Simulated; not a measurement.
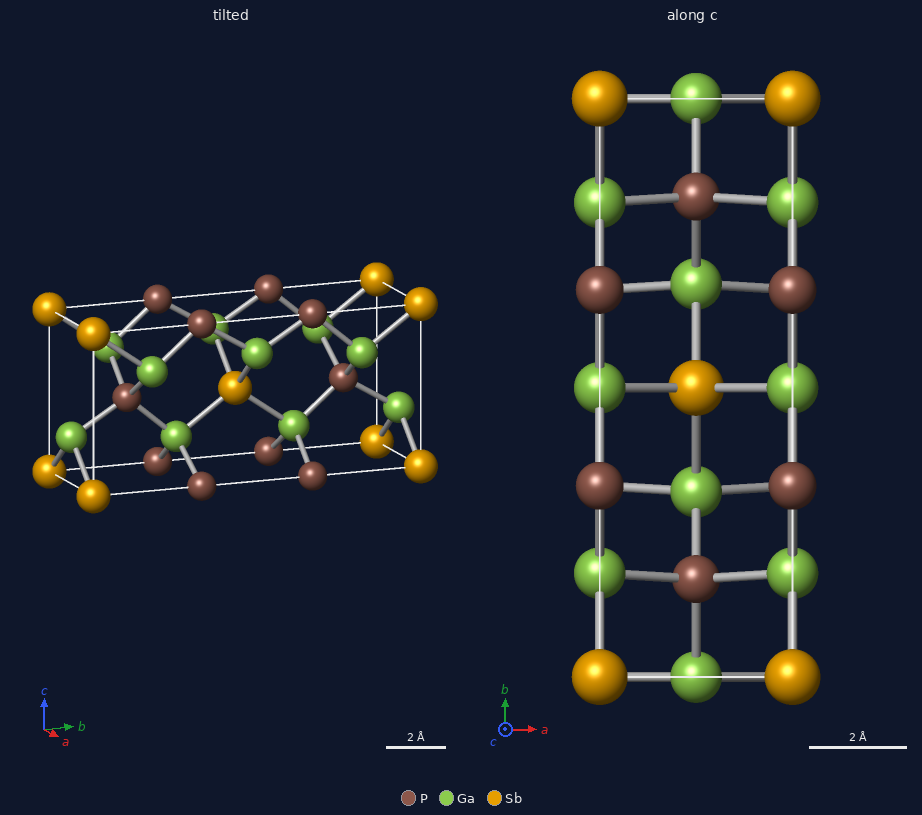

Drawn in the ball-and-stick manner and seen slightly off an axis and along the c axis. Atoms at the boundary of the conventional unit cell (the box) are drawn once for each face, edge or corner they touch.

Ga3SbP2, space group Imm2 (No. 44), a = 4.009 Å, b = 12.026 Å, c = 5.674 Å, α = 90.00°, β = 90.00°, γ = 90.00°. The cell started as a structure type filled with these elements by a generator (whether the compound takes this form wasn't checked). Earlier steps of the study, as a rule a relaxation of our own, may have changed the cell and positions, so they can lie some per cent off the listed ones. The program was used for an electronic-structure calculation on it.

This one geometry was computed with an electronic-structure code (DFT, plane waves, PAW) at five levels of theory: PBE with spin-orbit coupling, PBE0, HSE06, PBE and r2SCAN. It was relaxed beforehand with r2SCAN.

Q: Which level gives the highest pressure at this volume, and what does that say about its equilibrium volume?

A: Highest: PBE with spin-orbit coupling (2.2 GPa) and PBE (2.2 GPa), which points to the largest equilibrium volume. Lowest, with the smallest volume: PBE0 (0.2 GPa), HSE06 (0.4 GPa) and r2SCAN (0.0 GPa). Levels within 0.5 GPa of each other can't be told apart.

Q: How does the band gap change with the level of theory?

A: PBE with spin-orbit coupling: a gap of 0.60 eV, direct; PBE: a gap of 0.65 eV, direct; r2SCAN: a gap of 1.03 eV, indirect; HSE06: a gap of 1.44 eV, indirect; PBE0: a gap of 2.09 eV, indirect.

Q: Collect the results in a table.

A:
| level | cutoff (eV) | k-mesh of the run's cell | gap (eV) | pressure (GPa) |
| --- | --- | --- | --- | --- |
| PBE with spin-orbit coupling | 420 | 8×8×8 | 0.60 | 2.2 |
| PBE0 | 420 | 4×4×4 | 2.09 | 0.2 |
| HSE06 | 420 | 4×4×4 | 1.44 | 0.4 |
| PBE | 420 | 8×8×8 | 0.65 | 2.2 |
| r2SCAN | 500 | 8×8×8 | 1.03 | 0.0 |

Gaps are taken on the k-mesh, the band path or extra points of each run.

Timing: 5 timed runs behind this (inputs of 6 atoms) needed 19 s to 2.5 min of wall time each (median 87 s), on 4 threads of Arm Neoverse V2. Among them: PBE band structure, 19 s; r2SCAN single point, 30 s; HSE06 single point, 2.5 min; PBE0 single point, 2.5 min. Launch command: `dft run input.yaml --threads 4 --pin off --max-ram 6451MiB --backend cpu --events-out ev --progress --plain --runs-dir out`. The times give a sense of scale, and aren't a controlled comparison. The hosts were shared with other jobs. The program was a development build.
